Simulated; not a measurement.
**Ta: single-point calculation**

The run: single-point calculation of Ta (I4₁/amd, 2 atoms in the cell). Method and program: DFT, PBE, all-electron PAW with datasets made for the crystal, scalar-relativistic.

It belongs to a series of runs on one base structure; here: volume scaled by 1, crystal datasets.

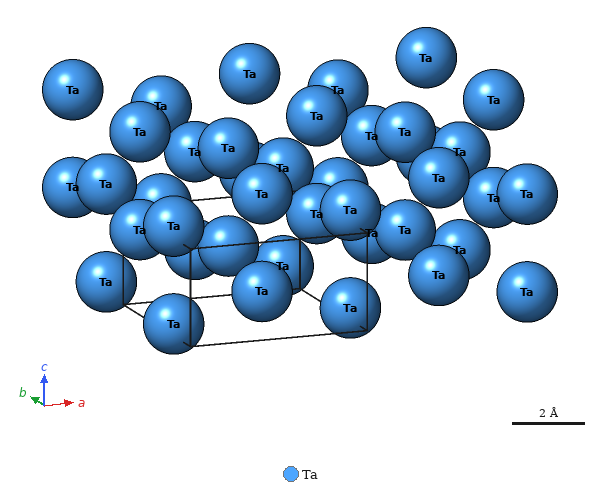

The input geometry (spheres-only view of the cell 2 times as large as that of the calculation, set on its symmetry axes, repeated 2 × 2 × 2, seen slightly off an axis).

### The input
```yaml
crystal:
  lattice:
    - [-2.6443132873, 2.6443132873, 1.4075427554]
    - [2.6443132873, -2.6443132873, 1.4075427554]
    - [2.6443132873, 2.6443132873, -1.4075427554]
  atoms:
    - { symbol: Ta, position: [-0.375, -0.125, -0.25] }
    - { symbol: Ta, position: [0.375, 0.125, 0.25] }
kpoints:
  mp_grid: { grid: [17, 17, 17] }
scf:
  occupations: { method: fermi_dirac, width: 0.1 }
hamiltonian:
  xc: pbe
  pseudopotentials: { kind: all_electron, datasets: crystal }
output:
  forces: true
  stress: true
  eigenvalues: true
```

Launched with:
```bash
dft run input.yaml --threads 1 --pin off --max-ram 2048MiB --backend cpu --events-out ev --progress --plain --runs-dir out
```

### What the program printed
```
hamiltonian.pseudopotentials.datasets: crystal makes datasets for this crystal and solves the spheres of its atoms anew in each pass: cutoff 240.0 eV, the density's 960.0 eV; recipe 37b67917a587.33, for an error of 0.50 meV an atom under PBE, 1.0 meV for the cell; an energy difference from a run of another recipe may be off by several times the error for the cell, under r2SCAN by more, where some 0.1 meV an atom stays at smaller errors; Ta in spheres of 1.365 Å, 13 of its electrons in bands, 14 on its site; only band paths and densities of states list, in semicore columns, the levels of the semicore shells that are solved separately: 4f of Ta
band count auto-derived: 21 (N_el = 26.0; filled up to band 13; 17 by the electrons, moments and atoms)
Engine: dft, x86_64-unknown-linux-gnu
Pseudopotentials: kind: all_electron
Pseudopotential: Ta, paw, valence charge 27, recommended cutoff 240 eV (normal), crystal/all_electron/pbe/scalar/gaussian/Ta, Koelling and Harmon's equation, gaussian nucleus
Functional definition: PBE
  parameter kappa = 0.804
  parameter beta = 0.06672455060314922
  exchange = pbe_x(kappa = kappa, mu = beta*pi^2/3)
  correlation = pbe_c(beta = beta)
Error: memory limit exceeded: the `scf loop` phase needs 2.74 GiB against the run's memory maximum of 2.00 GiB; largest carriers: site augmentations 2.32 GiB, unmodelled-tail allowance 0.28 GiB, ion tables 0.06 GiB, wavefunctions 0.04 GiB, density mixer 0.02 GiB; this run sums exchange and correlation above basis.xc_grid: 1 (its plan line states the level, which a resume's fixed deck keeps): xc box scratch, where this phase holds it, is freed by typing basis.xc_grid: 1 where that is served, the dense box, on which forces and the stress change with where the atoms sit on the grid; above 1 it holds sets of fields, each of the dense FFT grid's size, one where xc_sum_sets_ram_shed is told, and more where that grid is small for the threads, which a lower --threads can ease, or where more sets divide its points along the first axis more evenly among the threads; basis.xc_grid: 2 can take less where it holds more than four sets; beside a kernel that the sum folds it holds no such fields, which stand under nonlocal-correlation fold; on files that bring a core charge a lower level frees more under converged xc re-evaluation or converged xc re-evaluation excess, where this phase holds it, and far more under ion tables or, behind the SCF, source scf tables, which hold that charge on the exchange–correlation grid, the cube of the level in points for each point of the dense grid (where the key is left out runs that use forces, runs that use the stress, dielectric runs by a finite field, finite-displacement phonons, runs of phonons.displacement_patterns under a GGA or a meta-GGA, phonons by method: dfpt, dielectric runs by the response, runs on support functions, runs on PAW files under a meta-GGA or a hybrid on one, runs at kind: all_electron or under a hybrid on a GGA, runs under a text's formulas of a gradient, and runs on PAW files that evaluate rPW86 or Becke's exchange or LYP's correlation can take a finer level, which can go by the root key accuracy; a number is taken as typed; a frozen pass over a finer state takes that state's level too); a lower level also moves a phonon response's frequencies, a U that a linear-response series measures and a field's Born charges, by the response (dielectric, § Limitations, in the input reference) or by a finite field; with basis.ecutrho_ratio left out a phonons.method: dfpt run under a GGA can take a denser grid at level 1, and more memory; under checkpoint.post_process_only, output.atomic_orbital_hamiltonian's pass stands at its saved state's level: that level is lowered only in the run that saves the state, and a lower --threads takes less chiefly on a dense grid that is small for the threads; these 21 bands are the automatic count; the count by the electrons, moments and atoms is 17; an scf.n_extra_bands on which a cell solves 17 bands in all can need less memory (or more, where it leaves more of the atoms' orbitals to be made) and can leave out the levels over it with their charge, which can shift the free energy and, with no warning, what is differenced from one; wavefunction blocks cannot be spilled: a run that solves its atoms' spheres anew in each pass reads every wavefunction block at once
with nothing else changed it takes a maximum of at least 2.74 GiB, with nothing to spare, and 3.02 GiB leaves up to a tenth: --max-ram 3.02GiB where that set the maximum, else more of the term that did, and with no share typed, where 3.02 GiB is over 0.88 of the host's memory or its container's limit, a share of 0.88 or more that holds the maximum too (--max-ram-frac F), where one does; The budget is ten elevenths of this run's memory maximum, which was set by `override`, `--max-ram`. Only more of that lifts it, as far as the next of its terms, where there is one: `probe`, the memory found free on the host or within its container's limit (plus what this process already holds); `hard-limit-fraction`, `--max-ram-frac`'s share of the host's memory or its container's limit, at most the whole. Or run on fewer --threads (every phase holds memory for each worker), or reduce the deck (k-points, bands, cutoff, basis.xc_grid; a resume cannot: its deck is fixed); --dry-run prints the memory plan (there is none under scf.eigensolver.kind: dense, nor of a phonons: deck that is refused for the q-mesh of its integrals; under relax.cell it leaves out what runs after the relaxation; the manual's page Python interface lists what else it leaves out, under The engine at run.memory_plan())
```

### Outcome

```json
{"quantity": "outcome", "value": "refused by the program"}
{"quantity": "space group (tolerance 0.01 Å)", "value": "I4₁/amd (141)"}
{"quantity": "hardware", "value": "1 thread of Intel Xeon (Sapphire Rapids), 64 GiB of memory available, shared host"}
```

The program refused the input: “memory limit exceeded: the `scf loop` phase needs 2.74 GiB against the run's memory maximum of 2.00 GiB; largest carriers: site augmentations 2.32 GiB, unmodelled-tail allowance 0.28 GiB, ion tables 0.06 GiB, wavefunctions 0.04 GiB, density mixer 0.02 GiB …”

The run behind this (2 atoms in its input) lasted 0.51 s of wall time on one thread of Intel Xeon Platinum 8488C (Sapphire Rapids). The machine was shared, and the program was a development build.
